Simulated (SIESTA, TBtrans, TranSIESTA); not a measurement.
# 7 atomic layers of Ge(001) between NiSi2(001) leads (relaxed at zero bias, lead layers held): electron transport, part 3 of 5

Which level of theory is enough for the transmission of 7 atomic layers of Ge(001) between NiSi2(001) leads (relaxed at zero bias, lead layers held)? The current runs along the third cell vector; the first and last atoms are layers of the leads.

SIESTA 5.4.2, TranSIESTA 5.4.2 and TBtrans 5.4.2; PBE, numerical atomic orbitals (DZP), PseudoDojo norm-conserving files converted to PSML; other levels are named step by step (the session's first sound run).

So far, conductance (G₀): step 5 (T(E) at 0 V, case PBE, DZP) 0.170. Also open channels of the lead: step 5 0.984.

## 7. T(E) at 0 V, case energy shift 0.02 Ry

This step: PBE, numerical atomic orbitals (DZP), PseudoDojo norm-conserving files converted to PSML; open system by non-equilibrium Green functions (TBtrans 5.4.2).

TBT.fdf reads:

```
TS.Voltage 0 eV
%block TBT.k
  14 0 0 0.0
  0 14 0 0.0
  0 0 1 0.0
%endblock TBT.k
%block TBT.Contour.line
  from -1.02 eV to 1.02 eV
  delta 0.04 eV
  method mid-rule
%endblock TBT.Contour.line
TBT.T.Bulk true
TBT.DOS.Gf true
TBT.T.Eig 0
TBT.Elecs.Eta 0.0001 eV
%include DEV.fdf
```

Run with:

```
OMP_NUM_THREADS=1 mpirun -n 8 tbtrans TBT.fdf > short.tbt0.out
```

What it wrote:

```text
[set-up: chosen lines alone; mixer, timer, moment and ruler lines and repeats of a warning are left out throughout]
                           *  WELCOME TO TBtrans  *
reinit: Reading from file TBT.fdf
reinit: System Label: DEV
tbt: Number of transport k-points = 100
tbt: Electronic temperature (reference)             =  300.0000 K
tbt: No applied bias
tbt:           >> Electrodes <<
tbt: >> Left
tbt:   Chemical shift                               =    0.000000 eV
tbt:   Electronic temperature                       =  300.000000 K
[...]
tbt:   Electronic temperature                       =  300.000000 K
tbt:   Electrode self-energy imaginary Eta          =  0.1000E-03 eV
ts:              >> TBtrans contour <<
 Left principal cell is perfect!
 Right principal cell is perfect!
Region (21): [A]-device
  [ 13 -- 33 ]
  [ 1 -- 12 ]
  [ 13 -- 18 ]
  [ 34 -- 45 ]
  [ 28 -- 33 ]
Region (4): [TRI] device region
tbt: [memory] sum of electrode and sparse: 18.428 MB
tbt: Estimated file size of DEV.TBT.nc: 13.532 MB
[...]
Currents (ensure entire Fermi function window):
Left -> Right, V [V] / I [A]:  0.00000     V /  0.00000     A
Left -> Right, V [V] / P [W]:  0.00000     V /  0.00000     W
```

The job ended after 4.9 min (8 MPI ranks of Arm Neoverse V2, shared host; peak memory 0.5 GiB).

One spin. Table of transmission by energy, zero at the Fermi level:

```
energy (eV)  transmission
     -1.000         0.367
     -0.960         0.379
     -0.880         0.350
     -0.760         0.320
     -0.640         0.295
     -0.520         0.221
     -0.400         0.184
     -0.280         0.126
     -0.160         0.217
     -0.040         0.183
      0.000         0.172
      0.040         0.178
      0.120         0.202
      0.160         0.202
      0.280         0.178
      0.400         0.208
      0.520         0.229
      0.640         0.230
      0.760         0.315
      0.880         0.296
      1.000         0.309
```

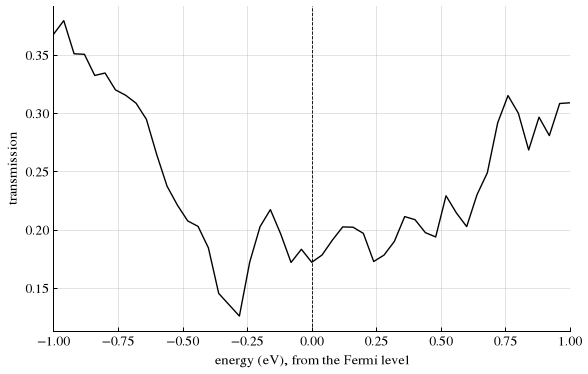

Transmission, plotted against energy.

The conductance is 0.178 G0, 4.8 % over that of the case PBE, DZP. Per area that is a resistance of 0.0107 Ω µm², or 8.83 fΩ m² once the contact resistance of the lead's 1.024 channels (thermal mean) is taken off.

## 8. The junction at zero bias, case two zetas on s and p semicore shells

This step: PBE, numerical atomic orbitals (DZP), PseudoDojo norm-conserving files converted to PSML; open system by non-equilibrium Green functions (TranSIESTA 5.4.2).

Changed here: two zetas on s and p semicore shells. A second zeta on the semicore shells lowers the energy and can shift d bands. The electrode was run again at this level first.

DEV.fdf reads:

```
SystemLabel DEV
NumberOfAtoms 45
NumberOfSpecies 3
%block ChemicalSpeciesLabel
  1 28 Ni
  2 14 Si
  3 32 Ge
%endblock ChemicalSpeciesLabel
LatticeConstant 1.0 Ang
%block LatticeVectors
  3.846661 0.000000 0.000000
  0.000000 3.846661 0.000000
  0.000000 0.000000 44.632000
%endblock LatticeVectors
AtomicCoordinatesFormat Ang
%block AtomicCoordinatesAndAtomicSpecies
  0.000000 0.000000 0.680000 1
  1.923330 0.000000 2.040000 2
  0.000000 1.923330 2.040000 2
  1.923330 1.923330 3.400000 1
  1.923330 0.000000 4.760000 2
  0.000000 1.923330 4.760000 2
  0.000000 0.000000 6.120000 1
  1.923330 0.000000 7.480000 2
  0.000000 1.923330 7.480000 2
  1.923330 1.923330 8.840000 1
  1.923330 0.000000 10.200000 2
  0.000000 1.923330 10.200000 2
  -0.000000 -0.000001 11.502500 1
  1.923330 -0.000000 12.798784 2
  0.000002 1.923329 12.805565 2
  1.923331 1.923330 14.120530 1
  1.923332 -0.000000 15.339892 2
  0.000002 1.923334 15.499147 2
  0.000000 0.000005 17.133798 3
  1.923330 0.000000 18.736006 3
  1.923330 1.923331 20.192090 3
  -0.000000 1.923331 21.637312 3
  -0.000000 0.000000 23.084628 3
  1.923330 -0.000000 24.542647 3
  1.923330 1.923330 26.152085 3
  1.923331 -0.000000 27.964064 2
  -0.000000 1.923330 27.801378 2
  0.000000 -0.000000 29.193693 1
  1.923331 -0.000000 30.525637 2
  0.000000 1.923330 30.523394 2
  1.923330 1.923330 31.834152 1
  1.923331 -0.000000 33.143003 2
  -0.000000 1.923330 33.143888 2
  0.000000 0.000000 34.432000 1
  1.923330 0.000000 35.792000 2
  0.000000 1.923330 35.792000 2
  1.923330 1.923330 37.152000 1
  1.923330 0.000000 38.512000 2
  0.000000 1.923330 38.512000 2
  0.000000 0.000000 39.872000 1
  1.923330 0.000000 41.232000 2
  0.000000 1.923330 41.232000 2
  1.923330 1.923330 42.592000 1
  1.923330 0.000000 43.952000 2
  0.000000 1.923330 43.952000 2
%endblock AtomicCoordinatesAndAtomicSpecies
XC.Functional GGA
XC.Authors PBE
PAO.BasisSize DZP
PAO.EnergyShift 0.01 Ry
PAO.SplitNorm 0.15
Mesh.Cutoff 300 Ry
ElectronicTemperature 300 K
Spin non-polarized
MaxSCFIterations 200
SCF.MustConverge true
SCF.DM.Tolerance 0.002
SCF.H.Tolerance 0.03 eV
TS.SCF.DM.Tolerance 0.0001
TS.SCF.H.Tolerance 2.205e-04 Ry
SCF.Mixer.Method Pulay
SCF.Mixer.Weight 0.05
SCF.Mixer.History 10
WriteMullikenPop 1
%block PAO.Basis
Ni 4
  n=3 0 2
    0.0 0.0
  n=4 0 2 P 1
    0.0 0.0
  n=3 1 2
    0.0 0.0
  n=3 2 2
    0.0 0.0
%endblock PAO.Basis
%block kgrid.MonkhorstPack
  8 0 0 0.0
  0 8 0 0.0
  0 0 2 0.0
%endblock kgrid.MonkhorstPack
%block TS.Elecs
  Left
  Right
%endblock TS.Elecs
%block TS.Elec.Left
  HS ELEC.TSHS
  DM-init bulk
  chemical-potential Left
  semi-inf-direction -A3
  electrode-position 1
  bulk true
  Eta 0.0001 eV
  Out-of-core true
  tbt.Out-of-core false
%endblock TS.Elec.Left
%block TS.Elec.Right
  HS ELEC.TSHS
  DM-init bulk
  chemical-potential Right
  semi-inf-direction +A3
  electrode-position end -1
  bulk true
  Eta 0.0001 eV
  Out-of-core true
  tbt.Out-of-core false
%endblock TS.Elec.Right
%block TS.ChemPots
  Left
  Right
%endblock TS.ChemPots
%block TS.ChemPot.Left
  mu V/2
  contour.eq
    begin
      C-Left
      T-Left
    end
%endblock TS.ChemPot.Left
%block TS.Contour.C-Left
  part circle
  from -130.0 eV + V/2 to -10 kT + V/2
  points 40
  method g-legendre
%endblock TS.Contour.C-Left
%block TS.Contour.T-Left
  part tail
  from prev to inf
  points 10
  method g-fermi
%endblock TS.Contour.T-Left
%block TS.ChemPot.Right
  mu -V/2
  contour.eq
    begin
      C-Right
      T-Right
    end
%endblock TS.ChemPot.Right
%block TS.Contour.C-Right
  part circle
  from -130.0 eV - V/2 to -10 kT - V/2
  points 40
  method g-legendre
%endblock TS.Contour.C-Right
%block TS.Contour.T-Right
  part tail
  from prev to inf
  points 10
  method g-fermi
%endblock TS.Contour.T-Right
TS.Elecs.Neglect.Principal true
TS.Contours.Eq.Pole 2.5 eV
%block TS.Contours.nEq
  neq
%endblock TS.Contours.nEq
%block TS.Contour.nEq.neq
  part line
  from -|V|/2 - 5 kT to |V|/2 + 5 kT
  delta 0.02 eV
  method mid-rule
%endblock TS.Contour.nEq.neq
Diag.ParallelOverK true
SaveElectrostaticPotential true
DM.UseSaveDM true
SolutionMethod transiesta
TS.Voltage 0 eV
TS.SCF.dQ.Converge false
TS.Contours.nEq.Eta 0.005 eV
```

Run with:

```
OMP_NUM_THREADS=1 mpirun -n 8 siesta DEV.fdf > semicore.scf0.out
```

What it wrote:

```text
[...]
initatomlists: Number of atoms, orbitals, and projectors:     45   740   810
siesta: k-grid: Number of k-points = 77
ts: Voltage                                         =    0.0000 Volts
Attempting to read DM, EDM from TSDE file... Failed...
Attempting to read DM from file... Failed...
InitMesh: MESH = 48 x 48 x 480 = 1105920
[...]
iscf     Eharris(eV)        E_KS(eV)     FreeEng(eV)     dDmax    Ef(eV) dHmax(eV)
[...]
ts-scf:   43   -87158.136317   -87158.132686   -87158.132686  0.000312 -3.736906  0.002310
[...]
ts-scf:   45   -87158.130245   -87158.132393   -87158.132393  0.000119 -3.736906  0.001746
ts-q:   208.558   102.304     1.644   102.304     1.480 -0.132E-01
ts-scf:   46   -87158.133615   -87158.133004   -87158.133004  0.000066 -3.736906  0.000723
[...]
SCF Convergence by DM+H criterion
max |DM_out - DM_in|         :     0.0000655616
max |H_out - H_in|      (eV) :     0.0007227388
     Q(TS) - Q(dev)          :    -0.0132271380
SCF cycle converged after 46 iterations
Total charge                  [Q]  :    417.98677
Excess charge                [dQ]  : -1.32271E-02
siesta:         Total =  -74787.521490
siesta:         Fermi =      -3.736906
Job completed
```

Wall time 18 min (8 MPI ranks); peak memory 3.2 GiB.

The open region is not held to a fixed charge; it ends 0.013 electron under neutrality, which is small.

## 9. T(E) at 0 V, case two zetas on s and p semicore shells

This step: PBE, numerical atomic orbitals (DZP), PseudoDojo norm-conserving files converted to PSML; open system by non-equilibrium Green functions (TBtrans 5.4.2).

TBT.fdf is that of step 7.

Run with:

```
OMP_NUM_THREADS=1 mpirun -n 8 tbtrans TBT.fdf > semicore.tbt0.out
```

What it wrote:

```text
[set-up: chosen lines alone; mixer, timer, moment and ruler lines and repeats of a warning are left out throughout]
                           *  WELCOME TO TBtrans  *
reinit: Reading from file TBT.fdf
reinit: System Label: DEV
tbt: Number of transport k-points = 100
tbt: Electronic temperature (reference)             =  300.0000 K
tbt: No applied bias
tbt:           >> Electrodes <<
tbt: >> Left
tbt:   Chemical shift                               =    0.000000 eV
tbt:   Electronic temperature                       =  300.000000 K
[...]
tbt:   Electronic temperature                       =  300.000000 K
tbt:   Electrode self-energy imaginary Eta          =  0.1000E-03 eV
ts:              >> TBtrans contour <<
 Left principal cell is perfect!
 Right principal cell is perfect!
Region (21): [A]-device
  [ 13 -- 33 ]
  [ 1 -- 12 ]
  [ 13 -- 19 ]
  [ 34 -- 45 ]
  [ 26 -- 33 ]
Region (4): [TRI] device region
tbt: [memory] sum of electrode and sparse: 27.640 MB
tbt: Estimated file size of DEV.TBT.nc: 14.466 MB
[...]
Currents (ensure entire Fermi function window):
Left -> Right, V [V] / I [A]:  0.00000     V /  0.00000     A
Left -> Right, V [V] / P [W]:  0.00000     V /  0.00000     W
```

Wall time 6.2 min (8 MPI ranks); peak memory 0.6 GiB.

One spin. Transmission against energy, zero at the Fermi level:

```
energy (eV)  transmission
     -1.000         0.362
     -0.840         0.329
     -0.680         0.303
     -0.520         0.226
     -0.400         0.200
     -0.240         0.143
     -0.120         0.207
     -0.080         0.176
      0.000         0.157
      0.080         0.184
      0.160         0.200
      0.240         0.189
      0.400         0.198
      0.520         0.221
      0.680         0.261
      0.840         0.273
      1.000         0.319
```

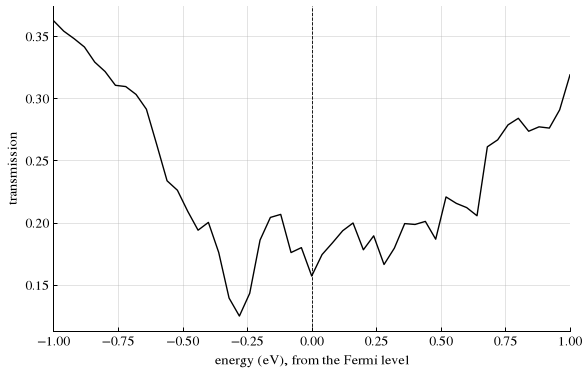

Transmission against energy.

The conductance is 0.171 G0, within 0.5 % of that of the case PBE, DZP. Per area that is a resistance of 0.0112 Ω µm², or 9.26 fΩ m² once the contact resistance of the lead's 1.007 channels (thermal mean) is taken off.

## 10. Self-consistent junction, 0 V, case basis SZ

This step: PBE, numerical atomic orbitals (SZ), PseudoDojo norm-conserving files converted to PSML; open system by non-equilibrium Green functions (TranSIESTA 5.4.2).

Changed here: basis SZ. A smaller basis is cheaper as a rule and a larger one more complete; the conductance shows what that is worth. The electrode was run again at this level first.

Changes to DEV.fdf since step 8:

```diff
@@ -64,3 +64,3 @@
 XC.Authors PBE
-PAO.BasisSize DZP
+PAO.BasisSize SZ
 PAO.EnergyShift 0.01 Ry
@@ -80,13 +80,2 @@
 WriteMullikenPop 1
-%block PAO.Basis
-Ni 4
-  n=3 0 2
-    0.0 0.0
-  n=4 0 2 P 1
-    0.0 0.0
-  n=3 1 2
-    0.0 0.0
-  n=3 2 2
-    0.0 0.0
-%endblock PAO.Basis
 %block kgrid.MonkhorstPack
```

Run with:

```
OMP_NUM_THREADS=1 mpirun -n 8 siesta DEV.fdf > sz.scf0.out
```

What it wrote:

```text
[...]
initatomlists: Number of atoms, orbitals, and projectors:     45   287   810
siesta: k-grid: Number of k-points = 77
ts: Voltage                                         =    0.0000 Volts
Attempting to read DM, EDM from TSDE file... Failed...
Attempting to read DM from file... Failed...
InitMesh: MESH = 48 x 48 x 480 = 1105920
[...]
iscf     Eharris(eV)        E_KS(eV)     FreeEng(eV)     dDmax    Ef(eV) dHmax(eV)
[...]
ts-scf:   16   -87442.005578   -87442.004721   -87442.004721  0.000104 -2.201222  0.003517
[...]
ts-scf:   18   -87442.009515   -87442.008044   -87442.008044  0.000066 -2.201222  0.003065
ts-q:   209.722   103.848     0.281   103.848     0.165  0.157E-01
ts-scf:   19   -87442.008179   -87442.008122   -87442.008122  0.000033 -2.201222  0.000933
[...]
SCF Convergence by DM+H criterion
max |DM_out - DM_in|         :     0.0000326883
max |H_out - H_in|      (eV) :     0.0009325181
     Q(TS) - Q(dev)          :     0.0157296995
SCF cycle converged after 19 iterations
Total charge                  [Q]  :    418.01573
Excess charge                [dQ]  :  1.57297E-02
siesta:         Total =  -74691.942269
siesta:         Fermi =      -2.201222
Job completed
```

Elapsed: 61 s, on 8 MPI ranks; peak memory 1.7 GiB.

The open region is not held to a fixed charge; it ends 0.016 electron over neutrality, which is small.

## 11. T(E) at 0 V, case basis SZ

This step: PBE, numerical atomic orbitals (SZ), PseudoDojo norm-conserving files converted to PSML; open system by non-equilibrium Green functions (TBtrans 5.4.2).

TBT.fdf is that of step 9.

Run with:

```
OMP_NUM_THREADS=1 mpirun -n 8 tbtrans TBT.fdf > sz.tbt0.out
```

What it wrote:

```text
[set-up: chosen lines alone; mixer, timer, moment and ruler lines and repeats of a warning are left out throughout]
                           *  WELCOME TO TBtrans  *
reinit: Reading from file TBT.fdf
reinit: System Label: DEV
tbt: Number of transport k-points = 100
tbt: Electronic temperature (reference)             =  300.0000 K
tbt: No applied bias
tbt:           >> Electrodes <<
tbt: >> Left
tbt:   Chemical shift                               =    0.000000 eV
tbt:   Electronic temperature                       =  300.000000 K
[...]
tbt:   Electronic temperature                       =  300.000000 K
tbt:   Electrode self-energy imaginary Eta          =  0.1000E-03 eV
ts:              >> TBtrans contour <<
 Left principal cell is perfect!
 Right principal cell is perfect!
Region (21): [A]-device
  [ 13 -- 33 ]
  [ 1 -- 12 ]
  [ 13 -- 19 ]
  [ 34 -- 45 ]
  [ 26 -- 33 ]
Region (4): [TRI] device region
tbt: [memory] sum of electrode and sparse: 4.004 MB
tbt: Estimated file size of DEV.TBT.nc: 5.650 MB
[...]
Currents (ensure entire Fermi function window):
Left -> Right, V [V] / I [A]:  0.00000     V /  0.00000     A
Left -> Right, V [V] / P [W]:  0.00000     V /  0.00000     W
```

Elapsed: 25 s, on 8 MPI ranks; peak memory 0.32 GiB.

One spin. The transmission by energy, zero at the Fermi level:

```
energy (eV)  transmission
     -1.000         0.287
     -0.880         0.227
     -0.760         0.172
     -0.640         0.159
     -0.520         0.139
     -0.400         0.133
     -0.360         0.144
     -0.280         0.106
     -0.160         0.101
     -0.040         0.129
      0.000         0.154
      0.040         0.161
      0.160         0.149
      0.280         0.160
      0.400         0.185
      0.520         0.211
      0.640         0.281
      0.760         0.289
      0.880         0.245
      1.000         0.239
```

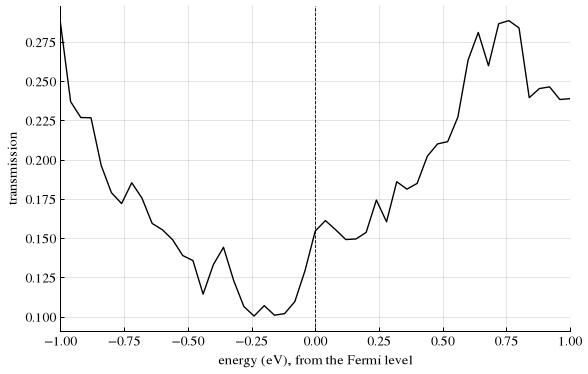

Transmission, plotted against energy.

The conductance is 0.146 G0, 15 % under that of the case PBE, DZP. Per area that is a resistance of 0.0131 Ω µm², or 11.4 fΩ m² once the contact resistance of the lead's 1.109 channels (thermal mean) is taken off.

## 12. The junction at zero bias, case basis TZP

This step: PBE, numerical atomic orbitals (TZP), PseudoDojo norm-conserving files converted to PSML; open system by non-equilibrium Green functions (TranSIESTA 5.4.2).

Changed here: basis TZP. A smaller basis is cheaper as a rule and a larger one more complete; the conductance shows what that is worth. The electrode was run again at this level first.

Changes to DEV.fdf since step 10:

```diff
@@ -64,3 +64,3 @@
 XC.Authors PBE
-PAO.BasisSize SZ
+PAO.BasisSize TZP
 PAO.EnergyShift 0.01 Ry
```

Run with:

```
OMP_NUM_THREADS=1 mpirun -n 8 siesta DEV.fdf > tzp.scf0.out
```

What it wrote:

```text
[...]
initatomlists: Number of atoms, orbitals, and projectors:     45   896   810
siesta: k-grid: Number of k-points = 77
ts: Voltage                                         =    0.0000 Volts
Attempting to read DM, EDM from TSDE file... Failed...
Attempting to read DM from file... Failed...
InitMesh: MESH = 48 x 48 x 480 = 1105920
[...]
iscf     Eharris(eV)        E_KS(eV)     FreeEng(eV)     dDmax    Ef(eV) dHmax(eV)
[...]
ts-scf:   53   -87132.700819   -87132.700932   -87132.700932  0.000244 -3.788942  0.002185
[...]
ts-scf:   55   -87132.698591   -87132.702105   -87132.702105  0.000131 -3.788942  0.001672
ts-q:   208.401   102.081     1.817   102.081     1.687 -0.142E-01
ts-scf:   56   -87132.701372   -87132.701738   -87132.701738  0.000075 -3.788942  0.002040
[...]
SCF Convergence by DM+H criterion
max |DM_out - DM_in|         :     0.0000753826
max |H_out - H_in|      (eV) :     0.0020401963
     Q(TS) - Q(dev)          :    -0.0141765866
SCF cycle converged after 56 iterations
Total charge                  [Q]  :    417.98582
Excess charge                [dQ]  : -1.41766E-02
siesta:         Total =  -74788.617628
siesta:         Fermi =      -3.788942
Job completed
```

The job ended after 32 min (8 MPI ranks; peak memory 4 GiB).

The open region is not held to a fixed charge; it ends 0.014 electron under neutrality, which is small.

## 13. T(E) at 0 V, case basis TZP

This step: PBE, numerical atomic orbitals (TZP), PseudoDojo norm-conserving files converted to PSML; open system by non-equilibrium Green functions (TBtrans 5.4.2).

TBT.fdf is that of step 11.

Run with:

```
OMP_NUM_THREADS=1 mpirun -n 8 tbtrans TBT.fdf > tzp.tbt0.out
```

What it wrote:

```text
[set-up: chosen lines alone; mixer, timer, moment and ruler lines and repeats of a warning are left out throughout]
                           *  WELCOME TO TBtrans  *
reinit: Reading from file TBT.fdf
reinit: System Label: DEV
tbt: Number of transport k-points = 100
tbt: Electronic temperature (reference)             =  300.0000 K
tbt: No applied bias
tbt:           >> Electrodes <<
tbt: >> Left
tbt:   Chemical shift                               =    0.000000 eV
tbt:   Electronic temperature                       =  300.000000 K
[...]
tbt:   Electronic temperature                       =  300.000000 K
tbt:   Electrode self-energy imaginary Eta          =  0.1000E-03 eV
ts:              >> TBtrans contour <<
 Left principal cell is perfect!
 Right principal cell is perfect!
Region (21): [A]-device
  [ 13 -- 33 ]
  [ 1 -- 12 ]
  [ 13 -- 19 ]
  [ 34 -- 45 ]
  [ 26 -- 33 ]
Region (4): [TRI] device region
tbt: [memory] sum of electrode and sparse: 41.936 MB
tbt: Estimated file size of DEV.TBT.nc: 17.502 MB
[...]
Currents (ensure entire Fermi function window):
Left -> Right, V [V] / I [A]:  0.00000     V /  0.00000     A
Left -> Right, V [V] / P [W]:  0.00000     V /  0.00000     W
```

The job ended after 11 min (8 MPI ranks; peak memory 0.75 GiB).

One spin. Table of transmission by energy, zero at the Fermi level:

```
energy (eV)  transmission
     -1.000         0.360
     -0.840         0.339
     -0.680         0.308
     -0.520         0.221
     -0.400         0.185
     -0.240         0.160
     -0.160         0.215
     -0.080         0.176
      0.000         0.160
      0.080         0.182
      0.160         0.214
      0.240         0.186
      0.400         0.206
      0.520         0.242
      0.680         0.271
      0.840         0.279
      1.000         0.321
```

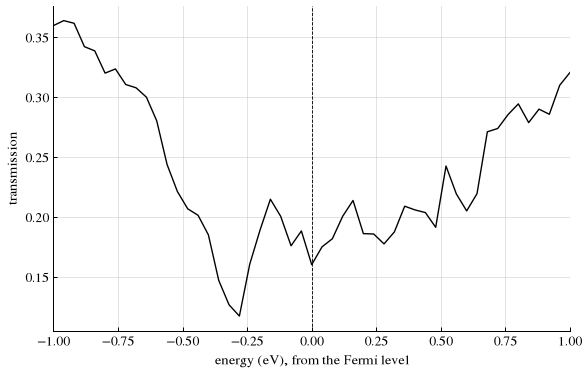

Transmission against energy.

The conductance is 0.174 G0, 2.4 % over that of the case PBE, DZP. Per area that is a resistance of 0.0110 Ω µm², or 9.04 fΩ m² once the contact resistance of the lead's 0.9986 channels (thermal mean) is taken off.

[end of part 3 of 5]

[Logs are printed without paths, hosts, clocks, repeated set-up lines and the standing remarks that a program may print on its own settings, such as how far it seeks lower states.]

[Hosts, paths, dates, database ids (printed as entryN), source tags and the programs' standing remarks are cut or masked in the printed files.]

[The hand estimate by Mott's formula is printed only where it lies within 25 % of the full integral.]
